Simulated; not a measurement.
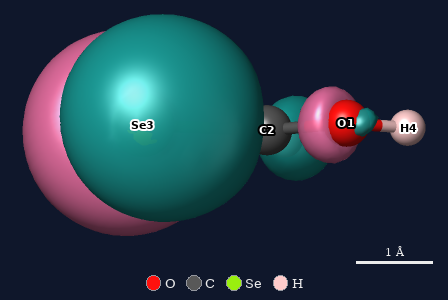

The picture shows: CH₂OSe (SMILES OC=[Se]). The HOMO at ±0.1 Å⁻³ᐟ² (teal and pink are the two phases), seen from one side.

Geometry: PBE0-D4/def2-TZVP.

Method: RKS PBE0-D4/def2-TZVPP.

The calculation's input:

```
crystal:
  periodic: [false, false, false]
  atoms:
    - {symbol: O, position_ang: [-0.567643, -0.852648, -0.066610]}
    - {symbol: C, position_ang: [0.258165, 0.176016, 0.072954]}
    - {symbol: Se, position_ang: [1.761793, 0.108021, 0.970714]}
    - {symbol: H, position_ang: [-1.333228, -0.597954, -0.596742]}
    - {symbol: H, position_ang: [-0.069287, 1.092865, -0.421716]}
basis:
  gaussian: {orbitals: def2-TZVPP}
hamiltonian: {xc: pbe0, dispersion: d4}
output: {orbitals: {seedname: orbitals}}
```

Command:

```sh
dft run in.yaml --threads 2 --pin off --events-out ev --progress --plain --max-ram 4352MiB
```

Where does this orbital lie, and at what energy?

Answer. Its weight (Hirshfeld) is mainly on Se3 (about 90 %) and C2 (about 5 %); it is symmetric in the molecular plane (an in-plane orbital: σ, lone-pair or in-plane π type); largely a lone pair of Se3. Its energy is −6.35 eV.

The PBE0-D4/def2-TZVPP single point behind this (5 atoms in its input) took 1.6 s of wall time on 2 threads of Arm Neoverse V2. The host was shared, so the time is rough. The program was a development build.
